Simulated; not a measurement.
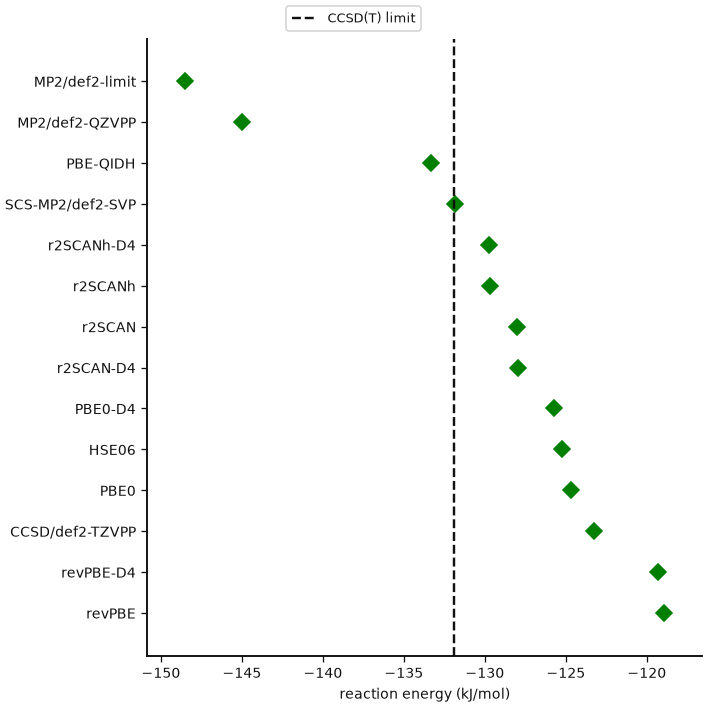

Electronic reaction energy of BSiNH₄F₂ (N[SiH2]B(F)F) + HI (I) → SiNH₄I (N[SiH2]I) + BHF₂ (FBF) (SMILES in brackets) at several levels (functionals in def2-TZVPP unless a basis is named), isolated molecules at PBE0-D4 triple-zeta geometries, minima by their frequencies, no zero-point or thermal terms. The line is frozen-core CCSD(T) at the basis limit (MP2 extrapolated from triple and quadruple zeta, plus CCSD(T) less MP2 in a smaller set). PBE-QIDH holds a correlation term that converges slowly with the basis, so part of the distance to the limit is basis error. No dispersion term is added to PBE-QIDH, r2SCANh, r2SCAN, HSE06, PBE0 and revPBE. The distance of MP2/def2-QZVPP, SCS-MP2/def2-SVP and CCSD/def2-TZVPP to the limit includes basis error. Core potentials past Kr. The limit lies 8.8 kJ/mol from CCSD(T)/def2-TZVPP, so the line itself is uncertain by a part of that.

### Which level comes closest to the line (CCSD(T) limit), and which misses most?

Closest SCS-MP2/def2-SVP (−131.8 kJ/mol), against −131.9 kJ/mol; farthest MP2/def2-limit (−148.5 kJ/mol).

### Give the values.

| level | kJ/mol | less CCSD(T) limit |
| --- | --- | --- |
| MP2/def2-limit | −148.5 | −16.6 |
| MP2/def2-QZVPP | −145.0 | −13.1 |
| PBE-QIDH | −133.3 | −1.4 |
| SCS-MP2/def2-SVP | −131.8 | 0.1 |
| r2SCANh-D4 | −129.7 | 2.2 |
| r2SCANh | −129.7 | 2.2 |
| r2SCAN | −128.0 | 3.9 |
| r2SCAN-D4 | −127.9 | 4.0 |
| PBE0-D4 | −125.7 | 6.2 |
| HSE06 | −125.2 | 6.7 |
| PBE0 | −124.7 | 7.2 |
| CCSD/def2-TZVPP | −123.3 | 8.7 |
| revPBE-D4 | −119.3 | 12.6 |
| revPBE | −118.9 | 13.0 |
| CCSD(T) limit | −131.9 | 0.0 |

Known limits of this run: outer-core shells are correlated without core-valence functions, which makes the correlated values less sure; spin-orbit coupling is left out, and with I it can shift these values; one conformer of each flexible molecule.
